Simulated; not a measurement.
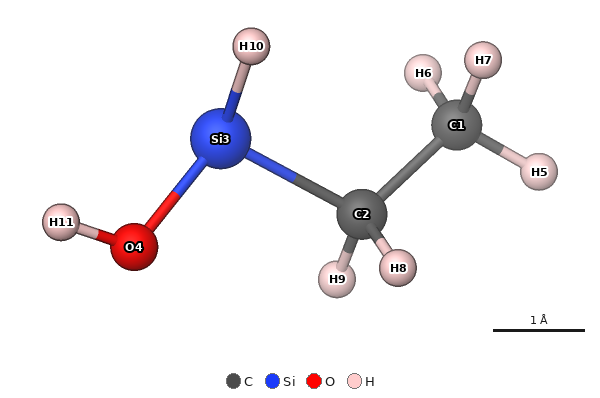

*The structure (ball-and-stick view, seen at a tilt; atoms are numbered from 1 in the order of the input).*

**Single-point calculation, with input and output: C₂H₇OSi**

- system: C₂H₇OSi, multiplicity 2
- method: BLYP/cc-pVDZ, UKS

The geometry comes from this level: PBE0-D4/def2-TZVP.

Input:
```yaml
basis:
  gaussian:
    orbitals: cc-pVDZ
crystal:
  periodic: [false, false, false]
  atoms:
    - {symbol: C, position_ang: [-0.501300, 1.512300, -0.336700]}
    - {symbol: C, position_ang: [-0.350000, 0.009700, -0.549400]}
    - {symbol: Si, position_ang: [0.332700, -0.883000, 0.948800]}
    - {symbol: O, position_ang: [0.559500, -2.461100, 0.496900]}
    - {symbol: H, position_ang: [-0.870600, 2.007100, -1.238000]}
    - {symbol: H, position_ang: [-1.203700, 1.734200, 0.470700]}
    - {symbol: H, position_ang: [0.452600, 1.978400, -0.075700]}
    - {symbol: H, position_ang: [0.333400, -0.199600, -1.381700]}
    - {symbol: H, position_ang: [-1.308300, -0.444600, -0.819000]}
    - {symbol: H, position_ang: [1.638000, -0.269200, 1.373300]}
    - {symbol: H, position_ang: [0.982900, -3.041000, 1.131500]}
hamiltonian:
  xc: {name: BLYP}
magnetization:
  spin_polarized: true
  initial_magnetization: 1
output: {orbitals: {seedname: orbitals}}
accuracy: high
```

Launched with:
```bash
dft run molecule.yaml --threads 1 --pin off --max-ram 2610MiB --events-out events.jsonl --progress --plain --runs-dir runs
```

Output:
```
Functional definition: BLYP
  name "BLYP"
  parameter beta = 0.0042
  parameter a = 0.04918
  parameter b = 0.132
  parameter c = 0.2533
  parameter d = 0.349
  exchange = b88_x(beta = beta)
  correlation = lyp_c(a = a, b = b, c = c, d = d)
2284 factors; integrals over basis functions are off by at most 4.0e-9 eV
mean field evaluation 1: about -12095.6560 eV, gradient 5.8e1 eV
mean field evaluation 2: about -12046.0948 eV, gradient 1.1e2 eV
mean field evaluation 4: about -12109.9483 eV, gradient 1.0e1 eV
mean field evaluation 8: about -12110.3980 eV, gradient 1.9e-1 eV
mean field evaluation 16: about -12110.3982 eV, gradient 5.7e-5 eV
mean field -12110.39818030 eV, -445.0489244032 hartree, gradient 2.0e-8 eV, S^2 0.751113; 0 other end points of the search recorded, 0 dependent functions left out
reference -12110.39824057 eV, -445.0489266183 hartree; 21, 20 occupied and 74, 75 virtual orbitals, 2284 factors
Total energy: -12110.39824057 eV, -445.0489266183 hartree
```

Summary:

| quantity | value |
| --- | --- |
| outcome | converged |
| total energy | −445.048927 hartree |
| basis functions | 95 |
| ⟨S²⟩ | 0.751 |
| SCF solution under orbital rotations | stable |
| HOMO (either spin) | −3.87 eV |
| LUMO (either spin) | −2.48 eV |
| hardware | 1 thread of Arm Neoverse V2, 24 GiB of memory available, shared host |
| wall time | 13 s |
| peak memory | 0.33 GiB |
